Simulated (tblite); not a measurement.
Geometry relaxation, with input and output: C₃H₁₁ClGe₂O (part 3 of 4)

The same run, continued: C₃H₁₁ClGe₂O, SMILES Cl[CH2][GeH2][O]C[CH2][GeH3]; GFN2-xTB geometry optimisation, gas phase (tblite 0.8.0). It belongs to a series of runs on one base structure; here: CH2 inserted into a C-Ge bond.

Geometry of the input (Å):
```
Cl -4.5054  1.3662  0.0466
C  -2.7402  1.5074  0.2673
Ge -1.9446  -0.0072  -0.6522
O  -0.2227  0.2198  -1.0513
C  0.4033  -0.9747  -0.6923
C  1.8718  -1.0141  -0.9457
Ge 2.9033  0.3187  0.0072
H  -2.3968  2.4900  -0.1347
H  -2.5317  1.5215  1.3596
H  -2.0710  -1.2567  0.2529
H  -2.6856  -0.2121  -2.0194
H  -0.0616  -1.7842  -1.3388
H  0.1280  -1.2958  0.3548
H  2.2492  -2.0537  -0.7049
H  2.0244  -0.7916  -2.0357
H  3.6464  -0.3773  1.1924
H  3.9453  0.9067  -1.0025
H  1.9788  1.4433  0.5555
```

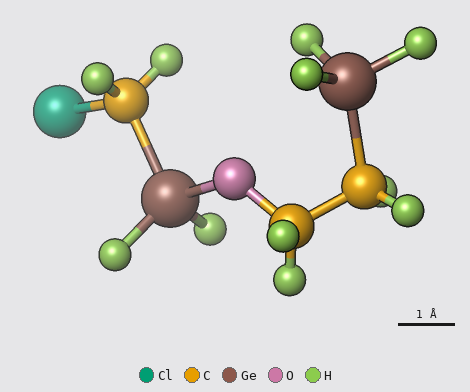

*The geometry at step 106 of the log (ball-and-stick view, seen at a tilt).*

**Trajectory as extended XYZ, continued**
```
18
Properties=species:S:1:pos:R:3:forces:R:3 step=82 energy=-666.51361
Cl   -4.0337    1.8906   -0.0358    0.0110  -0.0040   0.0010
C    -2.2963    1.6018    0.1999    0.0190  -0.0170   0.0100
Ge   -1.9239   -0.2060   -0.4989    0.0290   0.0400   0.0240
O    -0.2926   -0.5420    0.0839   -0.0070   0.0050   0.0170
C     0.5575   -1.5312   -0.4703   -0.0190  -0.0090  -0.0190
C     1.6578   -0.8252   -1.2340    0.0190  -0.0010  -0.0170
Ge    2.4180    0.5417   -0.0284   -0.0570   0.0490  -0.0100
H    -1.7615    2.3870   -0.3334   -0.0070  -0.0360   0.0400
H    -2.0870    1.6876    1.2648   -0.0040   0.0200  -0.0200
H    -2.8616   -1.2493    0.0551   -0.0200  -0.0060   0.0080
H    -1.9564   -0.2639   -2.0089    0.0170  -0.0170  -0.0210
H    -0.0012   -2.2302   -1.1047    0.0000  -0.0050  -0.0130
H     0.9901   -2.0962    0.3632   -0.0330   0.0050   0.0020
H     2.4147   -1.5350   -1.5651    0.0080  -0.0290   0.0100
H     1.2328   -0.3480   -2.1187    0.0280   0.0040  -0.0080
H     2.6455   -0.0367    1.3271    0.0050  -0.0090   0.0130
H     3.7418    1.0169   -0.5498   -0.0020   0.0040  -0.0020
H     1.5471    1.7445    0.1131    0.0140   0.0040  -0.0170
18
Properties=species:S:1:pos:R:3:forces:R:3 step=85 energy=-666.51496
Cl   -4.0109    1.9116   -0.0416    0.0190  -0.0080  -0.0090
C    -2.2789    1.5978    0.2083   -0.0350  -0.0050  -0.0010
Ge   -1.9212   -0.2088   -0.4940    0.0000  -0.0370  -0.0150
O    -0.2935   -0.5563    0.0862    0.0280   0.0050   0.0270
C     0.5600   -1.5395   -0.4734   -0.0010   0.0000  -0.0200
C     1.6566   -0.8253   -1.2358   -0.0120  -0.0050   0.0050
Ge    2.3967    0.5528   -0.0297    0.0190  -0.0320   0.0100
H    -1.7283    2.3709   -0.3238    0.0060   0.0140   0.0230
H    -2.0811    1.6883    1.2736    0.0230   0.0000   0.0150
H    -2.8603   -1.2563    0.0563   -0.0110   0.0220  -0.0040
H    -1.9559   -0.2603   -2.0076    0.0150  -0.0120   0.0250
H     0.0061   -2.2392   -1.1092   -0.0320  -0.0120  -0.0350
H     0.9964   -2.1073    0.3559   -0.0280   0.0170   0.0180
H     2.4133   -1.5324   -1.5713    0.0400  -0.0170   0.0250
H     1.2289   -0.3483   -2.1184    0.0060   0.0100  -0.0370
H     2.6064   -0.0132    1.3365   -0.0070   0.0100  -0.0210
H     3.7318    1.0171   -0.5367   -0.0240   0.0120   0.0070
H     1.5252    1.7548    0.0833   -0.0090   0.0390  -0.0130
18
Properties=species:S:1:pos:R:3:forces:R:3 step=89 energy=-666.51773
Cl   -3.9684    1.9620   -0.0511   -0.0120  -0.0190  -0.0090
C    -2.2554    1.5911    0.2283    0.0550  -0.0030  -0.0020
Ge   -1.9182   -0.2166   -0.4876   -0.0080  -0.0110   0.0170
O    -0.2908   -0.5808    0.0817   -0.0100   0.0360  -0.0070
C     0.5648   -1.5568   -0.4869   -0.0140   0.0020   0.0070
C     1.6589   -0.8329   -1.2444    0.0030   0.0050   0.0060
Ge    2.3584    0.5699   -0.0379   -0.0070   0.0020  -0.0020
H    -1.6686    2.3486   -0.2872    0.0020   0.0330  -0.0010
H    -2.0684    1.6752    1.2967   -0.0020  -0.0380   0.0080
H    -2.8627   -1.2585    0.0574   -0.0320  -0.0050   0.0200
H    -1.9591   -0.2666   -1.9976    0.0140   0.0060  -0.0200
H     0.0190   -2.2616   -1.1271   -0.0340   0.0450   0.0120
H     0.9976   -2.1183    0.3483    0.0210  -0.0270  -0.0260
H     2.4279   -1.5358   -1.5648    0.0190   0.0410   0.0290
H     1.2372   -0.3619   -2.1347    0.0100  -0.0420  -0.0070
H     2.5164    0.0368    1.3458    0.0000  -0.0080   0.0080
H     3.7108    1.0281   -0.5018   -0.0090   0.0040  -0.0050
H     1.4918    1.7843    0.0219    0.0030  -0.0180  -0.0270
18
Properties=species:S:1:pos:R:3:forces:R:3 step=92 energy=-666.52091
Cl   -3.9685    1.9668   -0.0526    0.0620  -0.0450   0.0150
C    -2.2544    1.5899    0.2456   -0.0160   0.0260  -0.0120
Ge   -1.9242   -0.2179   -0.4821   -0.0090   0.0970  -0.0020
O    -0.2819   -0.5630    0.0528   -0.0310   0.0070   0.0140
C     0.5615   -1.5587   -0.5009    0.0030   0.0300  -0.0120
C     1.6805   -0.8539   -1.2405    0.0150   0.0360  -0.0140
Ge    2.3546    0.5716   -0.0455   -0.0850   0.0720   0.0020
H    -1.6666    2.3565   -0.2586   -0.0020  -0.0380   0.0230
H    -2.0815    1.6670    1.3182   -0.0100  -0.0400  -0.0420
H    -2.8667   -1.2619    0.0645   -0.0040  -0.0080   0.0320
H    -1.9855   -0.2521   -1.9925    0.0100  -0.0050  -0.0140
H     0.0096   -2.2485   -1.1523   -0.0160   0.0310   0.0260
H     0.9719   -2.1298    0.3393    0.0080  -0.0280  -0.0300
H     2.4603   -1.5605   -1.5224    0.0160   0.0080   0.0270
H     1.2913   -0.4005   -2.1547    0.0000  -0.0370   0.0130
H     2.5029    0.0670    1.3475    0.0070  -0.0330   0.0370
H     3.7010    1.0450   -0.5007    0.0510  -0.0130  -0.0260
H     1.4870    1.7892   -0.0063    0.0000  -0.0610  -0.0360
18
Properties=species:S:1:pos:R:3:forces:R:3 step=96 energy=-666.52661
Cl   -3.9306    1.9936   -0.0622   -0.0110   0.0000   0.0150
C    -2.2369    1.5824    0.2832   -0.0120   0.0000  -0.0130
Ge   -1.9331   -0.2121   -0.4725    0.0080  -0.0080  -0.0250
O    -0.2711   -0.5376    0.0033    0.0090  -0.0200   0.0500
C     0.5532   -1.5592   -0.5342   -0.0040   0.0210   0.0270
C     1.7137   -0.8797   -1.2327    0.0020  -0.0280   0.0100
Ge    2.3139    0.5942   -0.0547    0.0690  -0.0260  -0.0070
H    -1.6153    2.3405   -0.1896    0.0050   0.0040   0.0150
H    -2.0952    1.6335    1.3609   -0.0070  -0.0190  -0.0140
H    -2.8489   -1.2769    0.0932    0.0240   0.0430  -0.0040
H    -2.0193   -0.2307   -1.9820   -0.0290  -0.0100  -0.0020
H    -0.0074   -2.2221   -1.2048   -0.0010   0.0300  -0.0100
H     0.9189   -2.1580    0.3072    0.0170   0.0030  -0.0060
H     2.5132   -1.5920   -1.4342    0.0030   0.0070   0.0120
H     1.3784   -0.4724   -2.1874    0.0200   0.0200  -0.0030
H     2.4375    0.1349    1.3628   -0.0340   0.0190  -0.0570
H     3.6749    1.0646   -0.4892    0.0000  -0.0370   0.0070
H     1.4454    1.8035   -0.1083   -0.0580   0.0000   0.0050
18
Properties=species:S:1:pos:R:3:forces:R:3 step=99 energy=-666.52882
Cl   -3.8962    2.0276   -0.0656   -0.0440   0.0230   0.0060
C    -2.2185    1.5791    0.2959    0.0320  -0.0480   0.0050
Ge   -1.9333   -0.2117   -0.4725    0.0470  -0.0310   0.0140
O    -0.2693   -0.5434   -0.0032    0.0170  -0.0220   0.0210
C     0.5541   -1.5643   -0.5435    0.0120  -0.0160   0.0100
C     1.7214   -0.8873   -1.2335   -0.0010   0.0160  -0.0040
Ge    2.2900    0.6080   -0.0650   -0.0300   0.0030  -0.0330
H    -1.5690    2.3286   -0.1520   -0.0110   0.0230   0.0120
H    -2.0909    1.6016    1.3763   -0.0100   0.0140  -0.0050
H    -2.8423   -1.2740    0.1021   -0.0040   0.0200   0.0080
H    -2.0327   -0.2371   -1.9769   -0.0240   0.0010  -0.0560
H    -0.0053   -2.2228   -1.2204    0.0000   0.0460   0.0030
H     0.9173   -2.1698    0.2932    0.0020  -0.0020   0.0260
H     2.5336   -1.5926   -1.4102   -0.0370   0.0080   0.0020
H     1.3962   -0.4954   -2.1986    0.0450   0.0140   0.0010
H     2.3579    0.1762    1.3605   -0.0060   0.0000  -0.0020
H     3.6623    1.0691   -0.4641    0.0240  -0.0200   0.0020
H     1.4160    1.8147   -0.1636   -0.0140  -0.0290  -0.0080
18
Properties=species:S:1:pos:R:3:forces:R:3 step=103 energy=-666.53092
Cl   -3.8875    2.0426   -0.0620    0.0070  -0.0030   0.0010
C    -2.2150    1.5733    0.3119   -0.0090   0.0160   0.0060
Ge   -1.9317   -0.2100   -0.4728   -0.0010  -0.0020  -0.0160
O    -0.2621   -0.5364   -0.0196   -0.0010   0.0090   0.0020
C     0.5552   -1.5638   -0.5562    0.0070   0.0010  -0.0060
C     1.7414   -0.9001   -1.2286    0.0100  -0.0090  -0.0150
Ge    2.2773    0.6173   -0.0780    0.0010  -0.0050   0.0020
H    -1.5551    2.3274   -0.1130   -0.0170   0.0100  -0.0030
H    -2.1056    1.5840    1.3942    0.0030  -0.0070   0.0070
H    -2.8377   -1.2670    0.1167    0.0070   0.0010  -0.0030
H    -2.0620   -0.2277   -1.9799    0.0050  -0.0060   0.0160
H    -0.0080   -2.2034   -1.2461    0.0080  -0.0090  -0.0010
H     0.8980   -2.1803    0.2821    0.0000   0.0040  -0.0110
H     2.5576   -1.6100   -1.3630   -0.0270   0.0030  -0.0010
H     1.4547   -0.5297   -2.2148    0.0080   0.0020   0.0300
H     2.3219    0.2092    1.3547   -0.0060  -0.0030   0.0130
H     3.6589    1.0713   -0.4558    0.0000  -0.0010  -0.0030
H     1.3909    1.8098   -0.2107    0.0030   0.0000  -0.0190
18
Properties=species:S:1:pos:R:3:forces:R:3 step=106 energy=-666.53118
Cl   -3.8894    2.0464   -0.0600   -0.0150  -0.0030   0.0020
C    -2.2199    1.5739    0.3177    0.0100  -0.0060   0.0020
Ge   -1.9331   -0.2073   -0.4735    0.0000   0.0120   0.0170
O    -0.2592   -0.5270   -0.0325    0.0000   0.0030  -0.0010
C     0.5537   -1.5618   -0.5626   -0.0070   0.0010   0.0020
C     1.7498   -0.9070   -1.2250    0.0010   0.0010   0.0050
Ge    2.2778    0.6175   -0.0803    0.0070  -0.0050   0.0110
H    -1.5593    2.3290   -0.1038   -0.0060   0.0110   0.0060
H    -2.1130    1.5788    1.4007    0.0020   0.0010  -0.0060
H    -2.8278   -1.2700    0.1211   -0.0020  -0.0050  -0.0020
H    -2.0723   -0.2231   -1.9776    0.0010  -0.0060  -0.0130
H    -0.0082   -2.1979   -1.2571    0.0030   0.0010   0.0000
H     0.8843   -2.1815    0.2777    0.0070   0.0000   0.0010
H     2.5633   -1.6210   -1.3455    0.0010  -0.0110  -0.0070
H     1.4756   -0.5414   -2.2153    0.0030   0.0110  -0.0040
H     2.3207    0.2174    1.3552   -0.0080   0.0000   0.0060
H     3.6587    1.0742   -0.4578    0.0030  -0.0050  -0.0010
H     1.3898    1.8073   -0.2226    0.0010   0.0010  -0.0180
18
Properties=species:S:1:pos:R:3:forces:R:3 step=110 energy=-666.53149
Cl   -3.8966    2.0437   -0.0561    0.0000  -0.0130   0.0110
C    -2.2246    1.5753    0.3219   -0.0160   0.0070  -0.0070
Ge   -1.9340   -0.2026   -0.4741   -0.0070  -0.0120  -0.0170
O    -0.2568   -0.5179   -0.0430    0.0000  -0.0020  -0.0010
C     0.5533   -1.5581   -0.5667    0.0040   0.0000   0.0000
C     1.7580   -0.9122   -1.2223    0.0010   0.0010   0.0050
Ge    2.2821    0.6155   -0.0806   -0.0040   0.0030  -0.0050
H    -1.5691    2.3377   -0.0937    0.0090   0.0030   0.0000
H    -2.1190    1.5736    1.4048   -0.0020   0.0070   0.0040
H    -2.8238   -1.2690    0.1239    0.0040   0.0020   0.0000
H    -2.0832   -0.2234   -1.9791    0.0070   0.0030   0.0120
H    -0.0067   -2.1927   -1.2637   -0.0090   0.0020  -0.0020
H     0.8776   -2.1787    0.2755   -0.0050   0.0010   0.0060
H     2.5664   -1.6336   -1.3327    0.0100   0.0000  -0.0090
H     1.4961   -0.5478   -2.2164   -0.0050   0.0030  -0.0050
H     2.3178    0.2205    1.3563   -0.0020   0.0040   0.0080
H     3.6620    1.0734   -0.4595    0.0080  -0.0070   0.0090
H     1.3919    1.8027   -0.2356    0.0080  -0.0030  -0.0100
18
Properties=species:S:1:pos:R:3:forces:R:3 step=113 energy=-666.53166
Cl   -3.9014    2.0379   -0.0538   -0.0050  -0.0070   0.0060
C    -2.2264    1.5774    0.3169    0.0050  -0.0040   0.0040
Ge   -1.9332   -0.2032   -0.4751    0.0110   0.0010   0.0010
O    -0.2583   -0.5219   -0.0337    0.0030   0.0040  -0.0090
C     0.5538   -1.5582   -0.5625   -0.0020  -0.0010  -0.0010
C     1.7536   -0.9084   -1.2232    0.0000  -0.0040  -0.0060
Ge    2.2852    0.6131   -0.0774    0.0040  -0.0030  -0.0020
H    -1.5740    2.3414   -0.1017   -0.0050  -0.0070  -0.0050
H    -2.1153    1.5781    1.3994   -0.0060   0.0040  -0.0010
H    -2.8244   -1.2690    0.1206   -0.0020   0.0040   0.0020
H    -2.0742   -0.2270   -1.9801    0.0050   0.0040   0.0010
H    -0.0078   -2.1937   -1.2575   -0.0030  -0.0010   0.0020
H     0.8838   -2.1779    0.2784   -0.0060   0.0020  -0.0010
H     2.5607   -1.6298   -1.3462   -0.0020   0.0100  -0.0030
H     1.4836   -0.5361   -2.2126   -0.0040  -0.0070   0.0040
H     2.3233    0.2137    1.3588   -0.0040   0.0110  -0.0030
H     3.6651    1.0686   -0.4598    0.0070  -0.0070   0.0120
H     1.3971    1.8014   -0.2317    0.0040   0.0020  -0.0020
18
Properties=species:S:1:pos:R:3:forces:R:3 step=117 energy=-666.53210
Cl   -3.9105    2.0294   -0.0425    0.0020   0.0000  -0.0090
C    -2.2316    1.5785    0.3225    0.0160  -0.0160   0.0080
Ge   -1.9318   -0.1992   -0.4770   -0.0190   0.0210   0.0340
O    -0.2535   -0.5107   -0.0507    0.0140   0.0040   0.0050
C     0.5535   -1.5566   -0.5686    0.0030  -0.0030   0.0000
C     1.7630   -0.9166   -1.2216   -0.0080   0.0040  -0.0050
Ge    2.2886    0.6103   -0.0798   -0.0050   0.0080   0.0010
H    -1.5811    2.3476   -0.0911   -0.0300  -0.0150  -0.0030
H    -2.1237    1.5750    1.4055    0.0120  -0.0020  -0.0040
H    -2.8163   -1.2675    0.1245    0.0010   0.0000   0.0010
H    -2.0838   -0.2223   -1.9789    0.0010   0.0060  -0.0260
H    -0.0089   -2.1903   -1.2650    0.0060   0.0070  -0.0010
H     0.8706   -2.1758    0.2775    0.0040  -0.0030  -0.0030
H     2.5691   -1.6398   -1.3385   -0.0080  -0.0030   0.0060
H     1.5009   -0.5446   -2.2132   -0.0020  -0.0090  -0.0030
H     2.3084    0.2310    1.3621   -0.0070  -0.0010  -0.0040
H     3.6741    1.0602   -0.4469    0.0120  -0.0080   0.0050
H     1.4041    1.7976   -0.2595    0.0080   0.0100   0.0000
18
Properties=species:S:1:pos:R:3:forces:R:3 step=121 energy=-666.53258
Cl   -3.9189    2.0197   -0.0328    0.0070  -0.0030  -0.0020
C    -2.2358    1.5777    0.3286   -0.0260   0.0030   0.0000
Ge   -1.9311   -0.1937   -0.4757    0.0210  -0.0280  -0.0370
O    -0.2475   -0.5002   -0.0580   -0.0180  -0.0020   0.0070
C     0.5525   -1.5533   -0.5730   -0.0050   0.0120   0.0060
C     1.7675   -0.9209   -1.2225    0.0060   0.0040   0.0110
Ge    2.2903    0.6095   -0.0826    0.0080   0.0040  -0.0030
H    -1.5935    2.3525   -0.0840    0.0010   0.0080  -0.0120
H    -2.1258    1.5704    1.4108    0.0110   0.0010   0.0120
H    -2.8114   -1.2639    0.1272   -0.0010  -0.0110   0.0070
H    -2.0812   -0.2257   -1.9815   -0.0040   0.0200   0.0280
H    -0.0131   -2.1827   -1.2704    0.0030   0.0050  -0.0060
H     0.8627   -2.1749    0.2738    0.0050  -0.0030   0.0000
H     2.5715   -1.6472   -1.3310    0.0020  -0.0110   0.0050
H     1.5134   -0.5529   -2.2172   -0.0060  -0.0010  -0.0080
H     2.2912    0.2443    1.3633   -0.0110  -0.0070  -0.0090
H     3.6852    1.0476   -0.4327   -0.0030  -0.0100   0.0010
H     1.4153    1.8000   -0.2836    0.0080   0.0180   0.0000
18
Properties=species:S:1:pos:R:3:forces:R:3 step=124 energy=-666.53313
Cl   -3.9362    1.9973   -0.0214   -0.0220  -0.0070   0.0120
C    -2.2460    1.5775    0.3275    0.0050   0.0060  -0.0110
Ge   -1.9276   -0.1922   -0.4778    0.0190   0.0020   0.0100
O    -0.2444   -0.4931   -0.0530   -0.0120  -0.0070   0.0020
C     0.5518   -1.5484   -0.5695   -0.0050   0.0020  -0.0050
C     1.7664   -0.9204   -1.2234   -0.0020   0.0050  -0.0050
Ge    2.3010    0.6051   -0.0828    0.0010   0.0050   0.0110
H    -1.6222    2.3614   -0.0965    0.0210  -0.0040   0.0000
H    -2.1209    1.5749    1.4089   -0.0080   0.0040  -0.0150
H    -2.8057   -1.2634    0.1257   -0.0020  -0.0160  -0.0020
H    -2.0707   -0.2230   -1.9827   -0.0090   0.0140   0.0090
H    -0.0178   -2.1748   -1.2669    0.0070  -0.0020   0.0020
H     0.8620   -2.1723    0.2757    0.0030   0.0040  -0.0020
H     2.5654   -1.6510   -1.3423   -0.0040  -0.0010   0.0120
H     1.5050   -0.5466   -2.2146    0.0060  -0.0060   0.0000
H     2.2867    0.2462    1.3644   -0.0150  -0.0130  -0.0070
H     3.7042    1.0246   -0.4185    0.0040  -0.0030  -0.0110
H     1.4403    1.8046   -0.2939    0.0110   0.0150   0.0000
18
Properties=species:S:1:pos:R:3:forces:R:3 step=128 energy=-666.53395
Cl   -3.9638    1.9679   -0.0010    0.0120  -0.0020   0.0120
C    -2.2633    1.5773    0.3376    0.0080   0.0000  -0.0050
Ge   -1.9271   -0.1839   -0.4777   -0.0650  -0.0020   0.0120
O    -0.2372   -0.4667   -0.0839    0.0200  -0.0060   0.0160
C     0.5509   -1.5374   -0.5800    0.0110  -0.0130   0.0060
C     1.7851   -0.9323   -1.2188   -0.0060  -0.0120  -0.0030
Ge    2.3151    0.6036   -0.0877   -0.0110  -0.0110  -0.0350
H    -1.6516    2.3714   -0.0860   -0.0040  -0.0020   0.0040
H    -2.1335    1.5715    1.4182   -0.0090   0.0140  -0.0100
H    -2.7895   -1.2673    0.1333    0.0230   0.0000  -0.0180
H    -2.0996   -0.1977   -1.9789   -0.0030  -0.0040  -0.0030
H    -0.0149   -2.1605   -1.2826   -0.0130  -0.0030  -0.0080
H     0.8380   -2.1620    0.2730    0.0050   0.0110   0.0000
H     2.5739   -1.6784   -1.3124   -0.0010   0.0320   0.0120
H     1.5453   -0.5715   -2.2203    0.0190   0.0030   0.0080
H     2.2625    0.2641    1.3616   -0.0050  -0.0180   0.0190
H     3.7301    0.9995   -0.4027   -0.0020   0.0010  -0.0020
H     1.4709    1.8086   -0.3330    0.0190   0.0110  -0.0040
```

Time and hardware: the GFN2-xTB geometry optimisation behind this (18 atoms in its input) took 2.5 s on one thread of Arm Neoverse N1, with a peak memory of 0.18 GiB. The host was shared with other jobs.
